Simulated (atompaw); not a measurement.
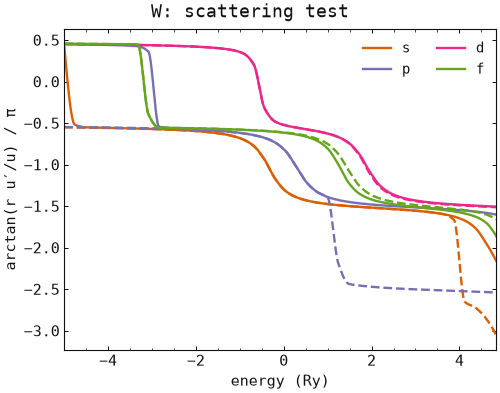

**Figure 1.** Unwrapped phase arctan(r u′/u) in units of π against energy, all-electron (solid) and pseudo (dashed); the pseudo phase is matched to the all-electron one at the reference energy. Here u = r R(r). A near-vertical step is a level narrower than the spacing of the points behind the curves.

- Range over which the phases agree within 0.05 rad: s: between about -4.7 and 3.8 Ry; p: between about -2.8 and 1.1 Ry; d: up to about 1.8 Ry; f: up to about 0.6 Ry.
- Ghost states: Going away from the reference energies, the phases part by more than π/2 in: s at about 4.0 Ry (above its reference energy, pseudo phase lower); s at about -4.9 Ry (below its reference energy, pseudo phase lower, at the 5s core level, which only the all-electron atom has); p at about 1.2 Ry (above its reference energy, pseudo phase lower); p at about -3.0 Ry (below its reference energy, pseudo phase lower, at the 5p core level, which only the all-electron atom has). Such a step is either a state that only one of the two atoms has or an ordinary level shifted in energy. The separate test gives: no ghost state below the valence levels in the s, p, d, f channels.

## Run report: W, pseudopotential generation

System: tungsten (W, Z = 74), core [Xe], reference valence 4f14 5d4 6s2 6p0, valence charge 20.
Method: PAW (atompaw) potential, PBE, non-relativistic, made with atompaw 4.2.0.5.

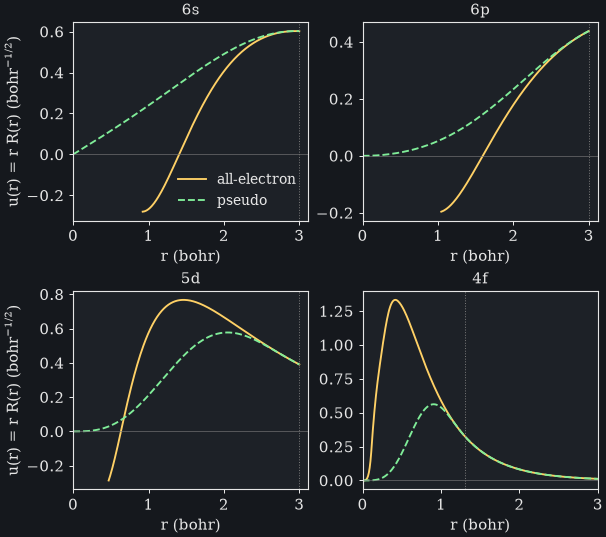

**Figure 2.** All-electron valence functions (solid) with their pseudo partners (dashed). Dotted lines mark the matching radii. The innermost oscillations of some all-electron curves aren't drawn. Pseudo-waves: 6s has no node; 6p has no node; 5d has no node; 4f has no node.

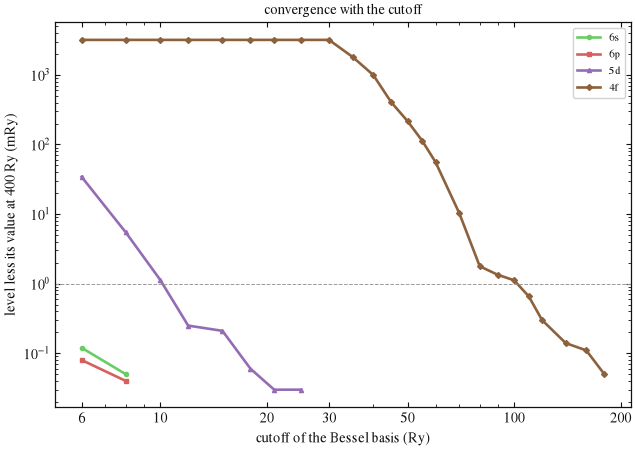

**Figure 3.** The pseudo-atom Hamiltonian at the reference potential is diagonalised in spherical Bessel functions (20 bohr box) up to the cutoff. Curves: distance of each valence level from its value at 400 Ry.

- Cutoffs from which each level stays within 1 mRy: 6s: 6 Ry or less; 6p: 6 Ry or less; 5d: 12 Ry; 4f: 110 Ry.
- Hardest occupied shell: 4f: its level needs 110 Ry to come within 1 mRy, against 12 Ry for 5d.
- Cutoffs for 10 and 1 mRy in the occupation-weighted sum of levels: 110 Ry and 180 Ry, on the ladder of cutoffs that was run.

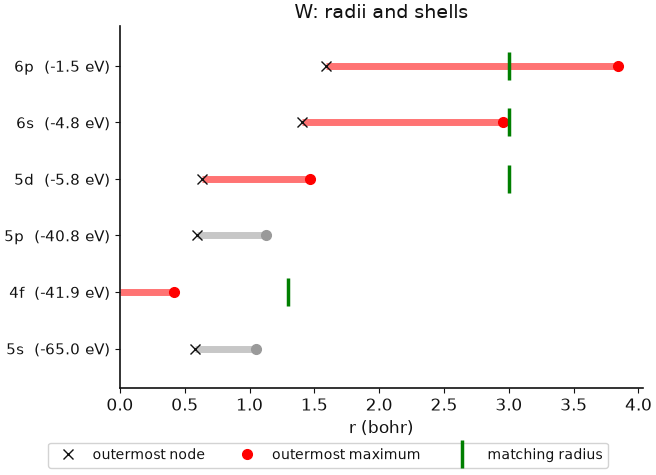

**Figure 4.** Outer shells of the all-electron reference atom: each bar runs from the outermost node (or the nucleus) to the outermost maximum of u(r); the tick is the radius chosen for the pseudo-wave. Shells without a tick have no pseudo-wave of their own. Levels, nodes and maxima are from ld1.x, non-relativistic.

- Radii against the shells: 4f: 1.30 bohr, outside the maximum; 5d: 3.00 bohr, outside the maximum; 6s: 3.00 bohr, outside the maximum; 6p: 3.00 bohr, between node and maximum.

These pictures come from the run below.

### Input file
```
W 74
GGA-PBE loggrid 2001 logderivrange -5 5 251
6 6 5 4 0 0
6 1 0
5 2 4
0 0 0
c
c
c
c
c
v
c
c
c
c
v
c
c
v
v
3
3.00 2.95 2.25 2.40
y
3.55
n
y
0.35
n
y
0.5
n
y
7.78
n
custom rrkj gramschmidtortho sinc
bessel
3.00
3.00
3.00
3.00
3.00
3.00
1.30
1.30
```

The lines that ask for output files, and the closing END, are left off the end of the input.

Command:
```bash
atompaw < W.input > W.log
```

### Output
```
 Completed calculations for W (AE)

 Exchange-correlation type: GGA, Perdew-Burke-Ernzerhof

 Radial integration grid is logarithmic
 r0 =   9.2376146E-05 h =   6.8358348E-03   n =      2001 rmax =   8.0000000E+01

 Non-relativistic calculation

 AEatom converged in  41 iterations
   nz     =  74.00
   delta  =       1.152331550440E-17

 All Electron Orbital energies:
  n  l      occupancy      energy
  1  0      2.0000000E+00 -4.6856038E+03
  2  0      2.0000000E+00 -7.7016632E+02
  3  0      2.0000000E+00 -1.7584618E+02
  4  0      2.0000000E+00 -3.5222693E+01
  5  0      2.0000000E+00 -4.7799429E+00
  6  0      2.0000000E+00 -3.4937185E-01
  2  1      6.0000000E+00 -7.3822276E+02
  3  1      6.0000000E+00 -1.6104284E+02
  4  1      6.0000000E+00 -2.9037160E+01
  5  1      6.0000000E+00 -2.9957836E+00
  6  1      0.0000000E+00 -1.0941070E-01
  3  2      1.0000000E+01 -1.3344874E+02
  4  2      1.0000000E+01 -1.7768555E+01
  5  2      4.0000000E+00 -4.2666913E-01
  4  3      1.4000000E+01 -3.0798335E+00

 Total energy
   Total                    :   -30582.33656058605993

 ---
 Completed calculations for W (SC)

 Exchange-correlation type: GGA, Perdew-Burke-Ernzerhof

 Radial integration grid is logarithmic
 r0 =   9.2376146E-05 h =   6.8358348E-03   n =      2001 rmax =   8.0000000E+01

 Non-relativistic calculation

 SCatom converged in   1 iterations
   nz     =  74.00
   delta  =       2.827510785224E-18

 Valence Electron Orbital energies:
  n  l      occupancy      energy
   6  0      2.0000000E+00 -3.4937185E-01
   6  1      0.0000000E+00 -1.0941070E-01
   5  2      4.0000000E+00 -4.2666913E-01
   4  3      1.4000000E+01 -3.0798335E+00

 Total energy
   Total                    :   -30582.33656058556517
   Valence                  :     -983.63773585697368

 PAW parameters:
       lmax =            3
         rc =    3.0065594024247702
        irc =         1521
   rc_shape =    2.9657331701052003
    rc_vloc =    2.2561979879152894
    rc_core =    2.4158281401668655
   Vloc: truncated form - Vps(r)=A.sin(qr)/r for r<rc
   Projector type: RRKJ pseudization + Gram-Schmidt ortho.
   Sinc^2 compensation charge shape zeroed at   2.9657E+00

 Number of basis functions     8
 No.   n  nodes  l      Energy         Cp coeff         Occ
  1    6    5    0   -0.3493718E+00  0.1000000E+01  0.2000000E+01
  2  999    6    0    0.3550000E+01  0.2371780E+00  0.0000000E+00
  3    6    4    1   -0.1094107E+00  0.1000000E+01  0.0000000E+00
  4  999    5    1    0.3500000E+00  0.6092061E-02  0.0000000E+00
  5    5    2    2   -0.4266691E+00  0.1000000E+01  0.4000000E+01
  6  999    3    2    0.5000000E+00  0.6692611E+00  0.0000000E+00
  7    4    0    3   -0.3079833E+01  0.1000000E+01  0.1400000E+02
  8  999    1    3    0.7780000E+01  0.2512656E+00  0.0000000E+00

 Eigenvalues of overlap operator (in the basis of projectors):
    1        3.77818257E-03
    2        8.19460964E-02
    3        1.31901096E+00
    4        1.40558359E+00
    5        4.33745566E+00
    6        9.97925515E+00
    7        2.36412246E+01
    8        1.32968200E+02

 Orbital leakage outside PAW augmentation regions
   orb  is_core?  %out_of_sphere
   1 0    T           0.00
   2 0    T           0.00
   3 0    T           0.00
   4 0    T           0.00
   5 0    T           0.06
   6 0    F          62.04
   2 1    T           0.00
   3 1    T           0.00
   4 1    T           0.00
   5 1    T           0.32
   6 1    F          85.66
   3 2    T          -0.00
   4 2    T           0.00
   5 2    F          12.16
   4 3    F           0.00

 Summary of PAW energies
   Total valence energy     :   -983.63773629167235
   Smooth energy            :     51.61241601016813
   One center               :  -1035.25015230184044
   Smooth kinetic           :     58.62007594527093
   Vloc energy              :     -0.83310285591091
   Smooth exch-corr         :     -7.67437882982942
   One-center xc            :   -605.57773659512827
```

### Key numbers

- outcome: generated, with a spurious state above the valence levels
- cutoffs needed: 110 Ry and 180 Ry (the cutoffs, on a coarse ladder, from which the occupation-weighted sum of valence levels, in a spherical-Bessel basis at the reference potential, stays within 10 and 1 mRy of its value at 400 Ry); ghost states and empty shells don't enter this sum
- ghost test: no ghost state below the valence levels in the s, p, d, f channels (spherical-Bessel basis up to 400 Ry, 20 bohr box)
- lowest eigenvalue of the overlap operator S in a Bessel basis (separate test): 0.14 (d channel)
- overlap eigenvalues printed by atompaw (projector basis): 0.00378, 0.0819, 1.32, 1.41, 4.34, 9.98, 23.6, 133
- share of each valence orbital outside the PAW sphere: 6s 62 %, 6p 86 %, 5d 12 %, 4f 0 %
- clearest signs, in the scattering phases, of states that the all-electron atom lacks: s near 3.9 Ry, p near 1.2 Ry
- range over which the phases arctan(r u′/u) at the test radius agree within 0.05 rad (a looser test near the poles than one of phase shifts): s: between about -4.7 and 3.8 Ry; p: between about -2.8 and 1.1 Ry; d: up to about 1.8 Ry; f: up to about 0.6 Ry
- valence energy, all-electron and PAW: −983.6377 and −983.6377 Ry
- hardware: 1 CPU thread, shared host
- wall time: 1.1 s

### Notes

The Bessel test looks below the valence levels only. The scattering phases show a p state near 1.2 Ry, 1.3 Ry above the channel's reference energy, that the all-electron atom lacks, which is too close to the valence region for the potential to be used.
